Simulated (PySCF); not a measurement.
**Run report: C₂H₈Si, single-point calculation**

C₂H₈Si, SMILES C[SiH2]C, computed with RPA (PBE)/6-31G*, RKS (PySCF 2.14.0).

The geometry comes from this level: PBE0-D4/def2-TZVP.

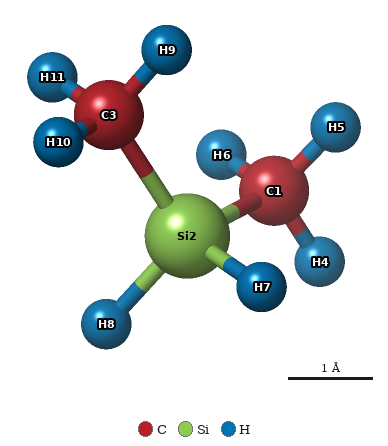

Figure 1. The structure as given in the input (ball-and-stick view, seen at a tilt; atoms are numbered from 1 in the order of the input).

Input file (run.py)
```python
# C[SiH2]C
from pyscf import gto, dft
from pyscf.gw.rpa import RPA

mol = gto.M(
    atom='''
C     -1.050200     0.967200    -0.661200
Si    -0.309200    -0.653200    -0.087600
C      1.346600    -0.392300     0.745700
H     -2.015800     0.806900    -1.146100
H     -0.391700     1.464600    -1.377800
H     -1.204900     1.644900     0.182100
H     -0.139900    -1.564200    -1.256100
H     -1.245100    -1.319300     0.863300
H      2.058200     0.075200     0.060400
H      1.772600    -1.342000     1.077400
H      1.244800     0.255200     1.620300
''',
    charge=0,
    basis='6-31g*',
    verbose=3,
    max_memory=1860,
)

calc0 = dft.RKS(mol, xc='pbe')
calc0.grids.level = 4
calc0.conv_tol = 1e-10
calc0.kernel()
if not calc0.converged:
    calc0 = calc0.newton().run(calc0.mo_coeff, calc0.mo_occ)

rpa = RPA(calc0, frozen=7)
rpa.kernel()
e_exx = calc0.to_hf().energy_tot(calc0.make_rdm1())
etot = e_exx + rpa.e_corr
print(f'total energy: {etot:.8f} hartree')
```

Hardware: 1 thread of Arm Neoverse V2, 24 GiB of memory available, shared host.

Command:
```bash
OMP_NUM_THREADS=1 python run.py
```

What the program printed
```
converged SCF energy = -370.225081794809
E(RPA) = -369.904889159476  E_corr = -0.607728072492015  E_hf = -369.297161086984
total energy: -369.90375819 hartree
```

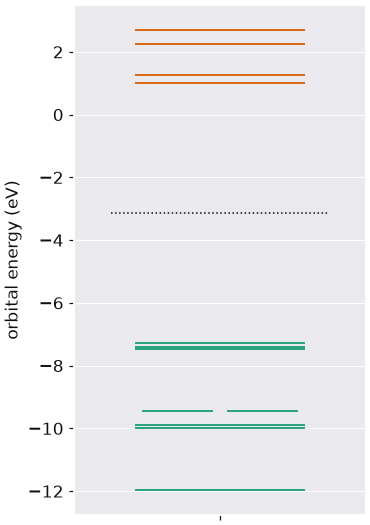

Figure 2. Orbital energies near the frontier (SCF reference); the dotted line parts filled from empty levels, and levels within 0.02 eV of each other stand side by side. Highest filled −7.28 eV, lowest empty 1.00 eV, 8.28 eV apart.

Summary

| quantity | value |
| --- | --- |
| outcome | converged |
| total energy | −369.903758 hartree |
| SCF energy | −370.225082 hartree |
| correlation energy | −0.607728 hartree |
| basis functions | 62 |
| HOMO of the SCF reference | −7.28 eV |
| LUMO of the SCF reference | 1.00 eV |
| wall time | 9 s |
| peak memory | 0.32 GiB |
